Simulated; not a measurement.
**Run report: AgCl₃, single-point calculation**

System: AgCl₃ (Fm-3m, 4 atoms in the cell).
Method: DFT PBE, scalar-relativistic, plane waves, PAW, no spin polarisation.

The structure was made by swapping elements on the sites of another compound; it need not be a known phase. It belongs to a series of runs on one base structure; here: BiF3 (D0_3) type (Fm-3m, No. 225). Figures and captions count atoms from 1; the log counts them from 0 in places.

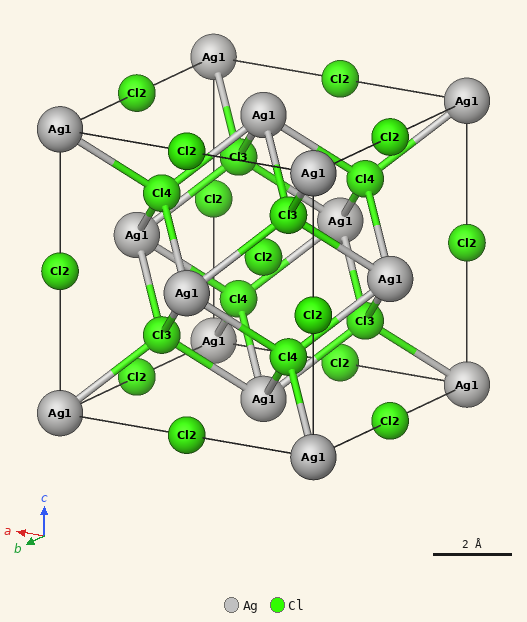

The structure (ball-and-stick view of the cell 4 times as large as that of the calculation, set on its symmetry axes, seen at an oblique angle; atoms are numbered from 1 in the order of the input).

Input:
```yaml
crystal:
  lattice:
    - [0.0, 3.8154945852, 3.8154945852]
    - [3.8154945852, 0.0, 3.8154945852]
    - [3.8154945852, 3.8154945852, 0.0]
  atoms:
    - { symbol: Ag, position: [0.0, 0.0, 0.0] }
    - { symbol: Cl, position: [0.5, 0.5, 0.5] }
    - { symbol: Cl, position: [0.25, 0.25, 0.25] }
    - { symbol: Cl, position: [0.75, 0.75, 0.75] }
basis:
  ecutwfc: 420
kpoints:
  mp_grid: { grid: [4, 4, 4] }
hamiltonian:
  xc: pbe
scf:
  occupations: { method: gaussian, width: 0.1 }
  lower_state_search: "off"
output:
  forces: true
  stress: true
  eigenvalues: true
```

Machine: 1 thread of Arm Neoverse V2, 112 GiB of memory available, shared host.

Run as:
```bash
dft run input.yaml --threads 1 --pin off --max-ram 2560MiB --backend cpu --events-out ev --progress --plain --runs-dir out
```

The program's output:
```
Engine: dft, aarch64-unknown-linux-gnu
Pseudopotentials: kind: paw
Pseudopotential: Ag, paw, valence charge 19, recommended cutoff 420 eV (normal), Ag.paw
Pseudopotential: Cl, paw, valence charge 7, recommended cutoff 420 eV (normal), Cl.paw
Functional definition: PBE
  parameter kappa = 0.804
  parameter beta = 0.06672455060314922
  exchange = pbe_x(kappa = kappa, mu = beta*pi^2/3)
  correlation = pbe_c(beta = beta)
Crystal: 4 atoms, lattice volume = 111.092 Å³
Basis set: ecut = 420 eV, 2109 PW (Γ), exchange–correlation on 80×80×80 points (8 copies of the dense FFT grid, shifted against one another)
Bands: 24, of which v1, the nominal top of the filled ones, is band 20 counted from 1 (19 counted from 0)
Symmetry: 48 space group operations
Space group: Fm-3m (ITA 225), of the structure as read, at distance tolerance 4.8e-5 Å
k-points: 8 of 64
Non-local potential: Ag, projectors of the file, l = 0: 3, l = 1: 2, l = 2: 2, l = 3: 1
Non-local potential: Cl, projectors of the file, l = 0: 2, l = 1: 2, l = 2: 2
PAW form: soft (Blöchl's): semilocal exchange-correlation on the pseudo side does not see the compensation charge
PAW one-centre angular grid: Ag, 590 points (default); XC on 64 Gauss nodes
PAW one-centre angular grid: Cl, 110 points (default); XC on 64 Gauss nodes
Initial density: superposition of atomic densities (neutral atoms: chi_scale 0, normalization atom), corrected by the library's trained network
Initial wavefunctions: pseudopotential atomic-orbital guess
Functional: x = pbe(κ = 0.804, μ = 0.2195149727645171), c = pbe(β = 0.06672455060314922)
SCF iter   1: F=—  HF=-10827.243303 eV  |F-HF|=—  |Δ(HF+E_count)|=         —  Δρ=1.61e-3  dr2=3.52e-3  ethr=1.77e-3  ⟨swp⟩=6.1  Hψ=758  notcnv=0
preconditioner: auto → Kerker (q_TF=auto, 2.301 Å⁻¹)  [metal: Δε(μ)=0.083 eV  Ē_g=8.446 eV  σ=0.100 eV  W_gap=0.41  n_scr=14 (ndim 8)  ℏωp=19.9 eV  f_vac=0.000  D(μ)=11.94/eV (n_scr^D=168)]
SCF iter   2: F=—  HF=-10827.243838 eV  |F-HF|=—  |Δ(HF+E_count)|=   5.35e-4  Δρ=7.17e-4  dr2=7.13e-4  ethr=8.79e-6  ⟨swp⟩=2.2  Hψ=352  notcnv=0
SCF iter   3: F=—  HF=-10827.243919 eV  |F-HF|=—  |Δ(HF+E_count)|=   8.16e-5  Δρ=1.92e-4  dr2=6.82e-5  ethr=1.78e-6  ⟨swp⟩=2.0  Hψ=302  notcnv=0
SCF iter   4: F=—  HF=-10827.243937 eV  |F-HF|=—  |Δ(HF+E_count)|=   1.75e-5  Δρ=5.90e-5  dr2=4.87e-6  ethr=1.71e-7  ⟨swp⟩=2.5  Hψ=296  notcnv=0
SCF iter   5: F=—  HF=-10827.243940 eV  |F-HF|=—  |Δ(HF+E_count)|=   2.77e-6  Δρ=1.23e-5  dr2=1.65e-7  ethr=1.22e-8  ⟨swp⟩=2.0  Hψ=295  notcnv=0
SCF iter   6: F=-10827.243940 eV  HF=-10827.243940 eV  |F-HF|=4.41e-9  |Δ(HF+E_count)|=   1.83e-7  Δρ=2.44e-6  dr2=9.34e-9  ethr=2.50e-10  ⟨swp⟩=5.1  Hψ=848  notcnv=0
SCF 1 converged in 6 iterations: F = -10827.243940 eV  dr2 = 9.34e-9
  greatest PAW one-centre occupation: 1.000 electrons in one spin orbital (limit 2), on the Ag atom at site 0 (counted from 0), in its partial waves of l = 0
SCF converged after 6 iterations
Free energy (F): -10827.243940 eV
Harris-Foulkes:  -10827.243940 eV  (|F-HF|=4.41e-9)
Internal energy: -10827.183729 eV  (E = F + TS)
E sigma→0 (E₀):  -10827.213835 eV
Entropy (-TS):   -0.060210 eV (-15.053 meV/atom)
Fermi energy:    2.120774 eV
--- Per-component energies (eV) ---
  E_band       = -527.106012
  E_kinetic    = 999.041463
  E_local      = -4287.712951  (includes V_loc(G=0)·N_el)
  E_nonlocal   = 170.469449
  E_hartree    = 1792.644138
  E_xc         = -496.608090
  E_vxc        = -587.716727  (∫ρ·V_xc dr)
  E_paw        = -5882.434372  (= ΣΔE_a)
  E_vpaw       = -406.479297  (= ΣTr[D̂ρ^β])
  E_aug_tail   = 0.000594  (compensation charges beyond the density's cutoff)
  E_ewald      = -3122.583961
  E_smearing   = -0.060210  (= −TS)
  E_closure    = 0.000000  (closes the sum)
  Σ components = -10827.243940   (vs F -10827.243940, Δ=0.00e0)
--- Forces (eV/Å), atoms counted from 1 ---
  atom   1  Ag    -0.00000000     0.00000000    -0.00000000
  atom   2  Cl     0.00000000    -0.00000000     0.00000000
  atom   3  Cl    -0.00000000     0.00000000     0.00000000
  atom   4  Cl     0.00000000    -0.00000000     0.00000000
  max |Σ_I F_I| component: 3.47e-18 eV/Å
--- Stress (GPa, compression-positive) ---
       -4.587800      -0.000000       0.000000
        0.000000      -4.587800       0.000000
        0.000000      -0.000000      -4.587800
  P = ⅓ Tr σ = -4.5878 GPa (-45.878 kbar)
--- Band table (eV; the first three rows and the last of 8) ---
  k-point 0: bands = ["-87.2941", "-50.8194", "-50.8194", "-50.8194", "-11.5433", "-10.6949", "-10.4621", "-0.2594", "-0.2594", "-0.2594", "0.3531", "0.3531", "0.5533", "0.5533", "0.5533", "1.3821", "1.3821", "1.3821", "1.8945", "1.8945", "1.8945", "4.4576", "9.9781", "9.9781"]
  k-point 1: bands = ["-87.2941", "-50.8194", "-50.8194", "-50.8194", "-11.4131", "-10.7541", "-10.5545", "-0.2781", "-0.2781", "-0.2076", "0.2222", "0.2222", "0.5081", "0.7538", "0.7538", "1.1389", "1.1592", "1.1592", "1.8241", "2.0844", "2.0844", "5.2564", "9.6092", "9.7518"]
  k-point 2: bands = ["-87.2941", "-50.8194", "-50.8194", "-50.8194", "-11.2027", "-10.8969", "-10.6436", "-0.3434", "-0.3434", "-0.1668", "0.2987", "0.2987", "0.3749", "0.8597", "0.8597", "0.9025", "0.9025", "0.9890", "1.9509", "2.2432", "2.2432", "5.7298", "9.6834", "9.7454"]
  k-point 7: bands = ["-87.2941", "-50.8194", "-50.8194", "-50.8194", "-10.9818", "-10.8858", "-10.8858", "-0.7259", "0.0088", "0.0088", "0.1231", "0.1893", "0.4222", "0.4658", "0.4658", "0.6862", "1.6236", "1.8589", "1.9182", "2.0426", "2.0426", "5.7002", "9.9374", "9.9374"]
```

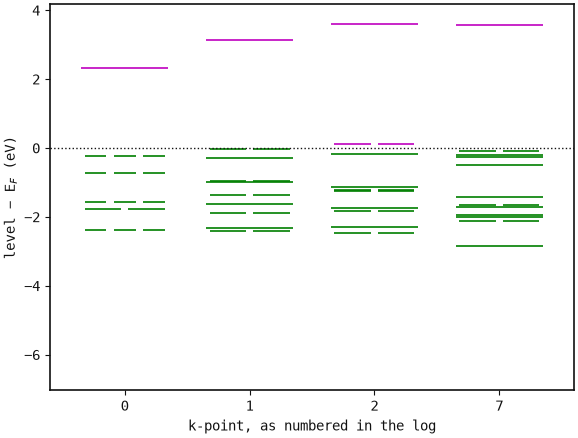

Kohn–Sham levels near the Fermi level (dotted) at the few k-points that the log prints; levels within 0.02 eV of each other stand side by side. The system is metallic on the full mesh.

Results in brief:

```csv
quantity,value
outcome,converged
space group (tolerance 0.01 Å),Fm-3m (225)
electrons treated,40
free energy,−10827.2439 eV
Fermi energy,2.121 eV
gap on the k-point mesh,none (metallic)
pressure,−4.59 GPa
largest force (length of the vector),under 0.001 eV/Å
wall time,1.4 s
peak memory,0.33 GiB
```
